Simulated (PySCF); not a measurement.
System: C$_{4}$HF$_{2}$N$_{2}$ (SMILES Fc1[c]ncc(F)n1) (doublet).

```yaml
atoms:
  - { symbol: F, position_ang: [2.6198, -0.9127, 0.1298] }
  - { symbol: C, position_ang: [1.4315, -0.3515, 0.0481] }
  - { symbol: C, position_ang: [1.2381, 1.0115, -0.1505] }
  - { symbol: N, position_ang: [0.0559, 1.4923, -0.2197] }
  - { symbol: C, position_ang: [-1.0341, 0.7520, -0.1115] }
  - { symbol: C, position_ang: [-0.8217, -0.6109, 0.0862] }
  - { symbol: F, position_ang: [-1.8487, -1.4437, 0.2067] }
  - { symbol: N, position_ang: [0.3834, -1.1353, 0.1620] }
  - { symbol: H, position_ang: [-2.0108, 1.2044, -0.1762] }
```

Geometry: GFN2-xTB.

Method: UKS B3LYP, pcH-1 on C F H N, non-relativistic, mean-field spin-orbit, GIAO in PySCF 2.14.0, density-fitted response routines.

**Predict the electron density, electron localisation function and spin density between the atoms.**

C–N (1.28 Å): the density is about 2.7 e/Å³ at the midpoint; the ELF peaks at about 0.90 between the atoms (localised, covalent bonding).
C–F (1.32 Å): ρ at the midpoint is about 2.5 e/Å³; the ELF peaks at about 0.85 between the atoms, as expected for a shared but strongly polarised pair.
C–C (1.39 Å): the density is about 2.1 e/Å³ at the midpoint; the ELF peaks at about 0.95 between the atoms, as expected for localised, covalent bonding.
C–H (1.08 Å): ρ at the midpoint is about 2.1 e/Å³; the ELF climbs to about 1 towards the hydrogen, as it does in any bond to H: an ordinary covalent bond to hydrogen.
The unpaired spin (1 electron) lies mostly on C3 (about 0.7), N4 (about 0.2) and C2 (about 0.1), in electrons by Hirshfeld's partition.

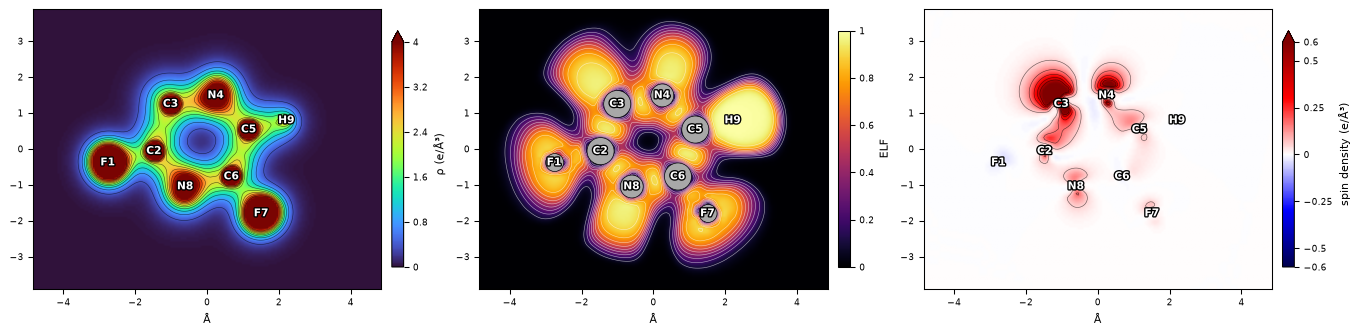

Computed electron density, electron localisation function and spin density on the molecular plane, in this order. Grey discs cover the atomic cores in the ELF map. 

The PySCF run behind this (9 atoms in its input) took 41 s of wall time on one thread of Arm Neoverse V2, with a peak memory of 0.82 GiB. The host was shared with other jobs.
